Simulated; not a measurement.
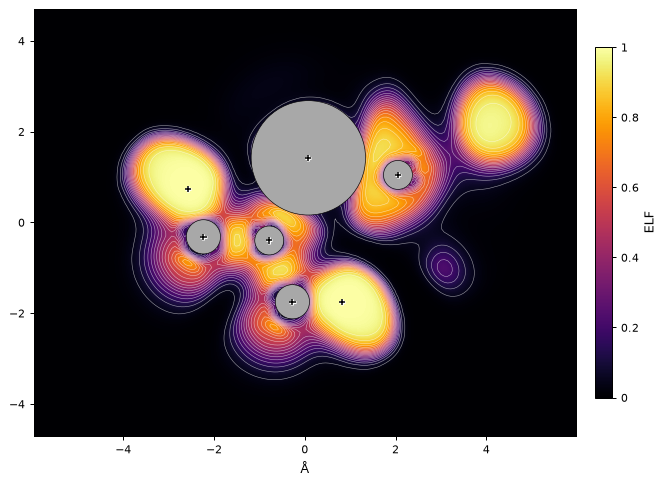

The electron localisation function on a plane through atoms (crosses mark nuclei in the plane; grey discs cover the cores).

These are results of an electronic-structure code, RKS PBE0-D4/def2-TZVP, not measurements.

Candidates:
A. C₆H₉GaO₃S₆
B. C₄H₁₂Cl₂N₂Zr
C. C₆H₂₄Ga₃N₃

### Which candidate gave the map?

Candidate B: C₄H₁₂Cl₂N₂Zr on the plane of atoms Zr1, N2 and C4, which holds Zr, N, C and H. C–N (1.44 Å): the ELF peaks at about 0.90 between the atoms (localised, covalent bonding). Zr–N (2.01 Å): the ELF peaks at about 0.90 in the valence shell of N, 0.6 Å from its nucleus, and drops to about 0.30 between the two atoms.

Time and hardware: 3 timed runs behind this (PBE0-D4/def2-TZVP single point) took 3.4 to 6 s of wall time each, on one NVIDIA H100 GPU, with 2 threads of AMD EPYC 7R13. Shared hosts and GPUs; development build.
